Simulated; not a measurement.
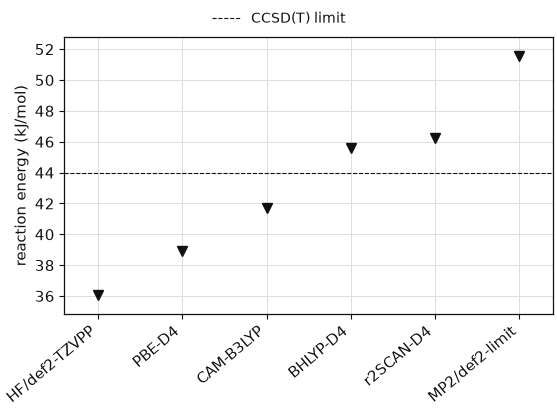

Electronic reaction energy of CH₆N₂Si (N[SiH]1CN1) + H₂ ([H][H]) → CH₅NSi (C1N[SiH2]1) + NH₃ (N) (SMILES in brackets) at several levels (functionals in def2-TZVPP unless a basis is named), isolated molecules at PBE0-D4 triple-zeta geometries, minima by their frequencies, no zero-point or thermal terms. The line is frozen-core CCSD(T) at the basis limit (MP2 extrapolated from triple and quadruple zeta, plus CCSD(T) less MP2 in a smaller set). No dispersion term is added to CAM-B3LYP.

> What range do the values span, the line included?

From 36.1 kJ/mol (HF/def2-TZVPP) to 51.5 kJ/mol (MP2/def2-limit).

> What do zero-point energy and temperature add?

Zero-point change 16.7 kJ/mol; at 298.15 K and 1 bar the CCSD(T) limit plus thermal terms gives an enthalpy of reaction of 57.1 and a free energy of 50.4 kJ/mol (harmonic PBE0-D4 modes, ideal gas).
